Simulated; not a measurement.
System: VPd₂O₄, space group I4/mmm (No. 139), 7 atoms in the cell.

Space group I4/mmm (No. 139). a = 3.416 Å, b = 3.416 Å, c = 10.974 Å, α = 90.00°, β = 90.00°, γ = 90.00°
```
atom  site  symmetry       x       y       z
   V    2a     4/mmm  0.0000  0.0000  0.0000
  Pd    4e       4mm  0.5000  0.5000  0.8550
   O    4c      mmm.  0.5000  0.0000  0.0000
   O    4e       4mm  0.5000  0.5000  0.6550
```

Method: DFT with r2SCAN, PAW plane waves, Ueff = 3.14 eV on V d; Ueff = 3.92 eV on Pd d, spin-polarised, 6×6×4 k mesh, 500 eV cutoff, Fermi-Dirac smearing of 0.1 eV.

What will the density of states look like?

It is a metal. The density of states at the Fermi level is about 1.4 per eV and cell (mean within 0.25 eV), or 0.2 per atom. By projected weight, the states within 0.3 eV of the Fermi level are Pd 4d (60 %), O 2p (20 %) and V 3d (15 %). At the Fermi level spin up gives about 0.077 and spin down about 1.4 states per eV, a polarisation (up − down)/(up + down) of about −0.9. The two spin channels differ: the cell has a net moment of 3.1 μB, with spin up in the majority.

The structure was built from a prototype or by substitution, so it need not be a known phase. The atoms aren't at rest in this cell (largest force 5.6 eV/Å), so the relaxed material can differ. The cell is at 80 GPa in this functional.

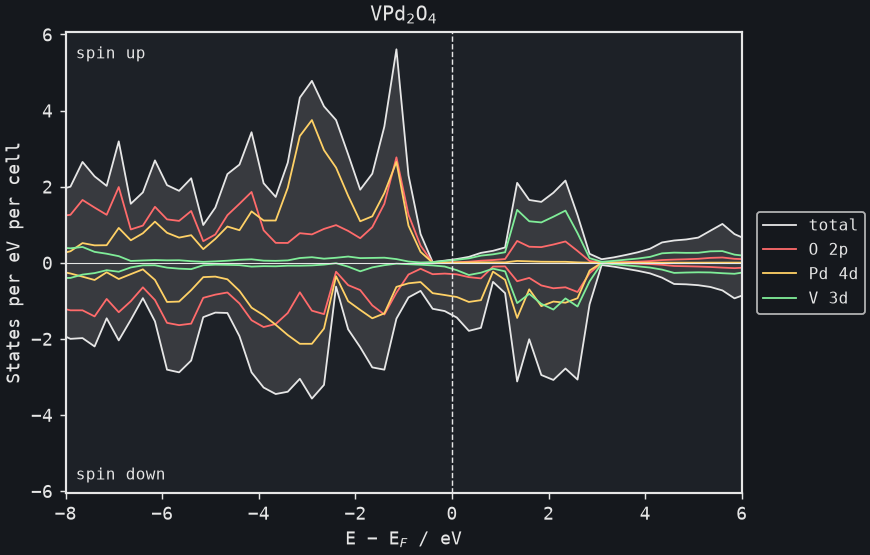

Density of states. Energies are counted from the Fermi level. The partial curves are projected on Löwdin-orthogonalised atomic shells. Spin-down states are drawn negative.

Time and hardware: the run behind this (7 atoms in its input) took 4.2 min of wall time on one thread (processor not recorded). The program was a development build.
